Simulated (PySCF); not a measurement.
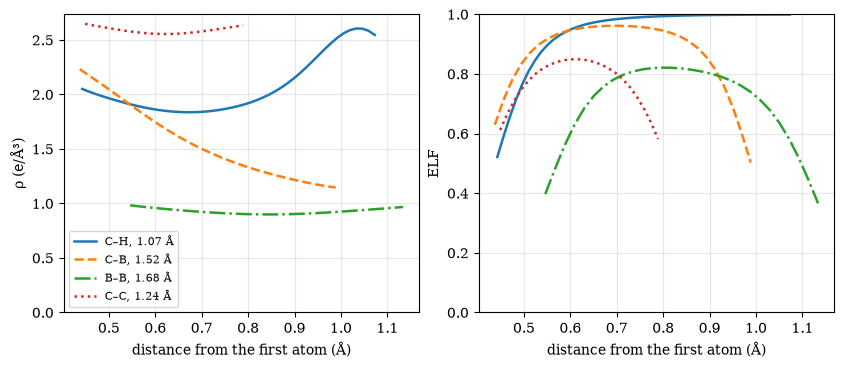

Figure 1: C2H5B5 (charge −2). Total electron density and ELF along straight lines between neighbouring atoms. The curves leave out the atomic cores.

Geometry: PBE0-D3(BJ)/def2-SVP.

Theory: PySCF 2.14.0, PBE0/pcSseg-1, SCF density, gas phase, non-relativistic.

Input

```
{"job": {"kind": "nmr", "xc": "PBE0", "basis": "pcSseg-1"}, "charge": -2, "multiplicity": 1}
B     -0.341533     0.202698     1.260527
B      0.186260    -1.277871     0.335409
B      0.319608     0.284356    -0.288497
B     -1.255127    -1.206248     1.194260
B     -1.252507    -0.311689    -0.232047
H     -0.176822     0.997001     2.186855
H      0.972531    -2.211610     0.173714
C      1.232753     1.149088    -1.143373
C      1.975539     1.852919    -1.839841
H      2.619050     2.464486    -2.442017
H     -1.997228    -1.896866     1.881996
H     -2.167064    -0.128995    -1.035996
```

Launched as:

```sh
OMP_NUM_THREADS=1 python probes_run.py task.json out
```

What kind of bonding do the profiles show?

Answer. C–H (1.07 Å): ρ is about 1.9 e/Å³ halfway; the ELF climbs to about 1 towards the hydrogen, as it does in any bond to H; an ordinary covalent bond to hydrogen.
C–B (1.52 Å): ρ at the midpoint is about 1.4 e/Å³; the ELF peaks at about 0.95 between the atoms: a covalent bond.
B–B (1.68 Å): ρ at the midpoint is about 0.9 e/Å³; the ELF peaks at about 0.80 between the atoms; a covalent bond.
C–C (1.24 Å): ρ is about 2.6 e/Å³ halfway; the ELF peaks at about 0.85 between the atoms (a short, multiple covalent bond).

Cost: a run of the PBE0/pcSseg-1 NMR shielding calculation behind this (12 atoms in its input) took 32 s (wall time) on one thread of Arm Neoverse N1, with a peak memory of 0.69 GiB. The host was shared with other jobs.
